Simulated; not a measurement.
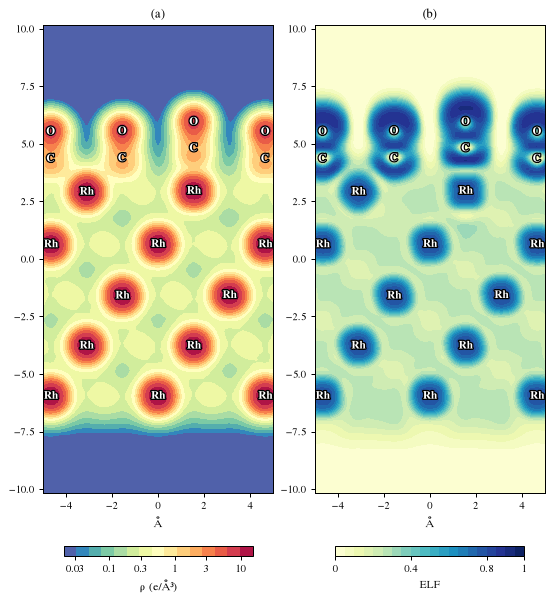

Figure. Rh20C3O3 (slab). (a) valence pseudo-density; (b) electron localisation function on the (11̄0) plane of the calculation cell, a cut from vacuum to vacuum.

Computed without spin polarisation.

The calculation used DFT PBE, scalar-relativistic, plane waves, PAW.

The density is the valence pseudo-density of a PAW calculation; it isn't the true density close to the nuclei.

**What does the map show?**

- Atoms in the plane: Rh, C and O.
- C–O (1.15 Å): ρ is about 3.9 e/Å³ halfway; the ELF peaks at about 0.85 between the atoms.
- Rh–C (1.85 Å): ρ is about 1.3 e/Å³ halfway; the ELF peaks at about 0.90 in the valence shell of C, 0.5 Å from its nucleus, and is about 0.30 at the midpoint.
- Rh–C (2.12 Å): the density is about 0.76 e/Å³ at the midpoint; the ELF peaks at about 0.80 in the valence shell of C, 0.6 Å from its nucleus, and is about 0.30 at the midpoint.
- The density dies away to nearly zero in the vacuum.
- The ELF also peaks beside O, away from the bonds: lone-pair regions.
- The features right at Rh lie inside the PAW spheres, where the map follows smoothed inner orbitals and isn't to be read closely.

**Metal or insulator at this level of theory?**

It is metallic or semimetallic at this level of theory: no gap opens.

Cost: the PBE relaxation behind this (26 atoms in its input) took 3.2 min of wall time on 8 threads of Arm Neoverse V1, with a peak memory of 6.3 GiB. Command: `dft run input.yaml --threads 8 --pin off --max-ram 20480MiB --backend cpu --events-out ev --progress --plain --runs-dir out`. The host was shared, and the program was a development build.
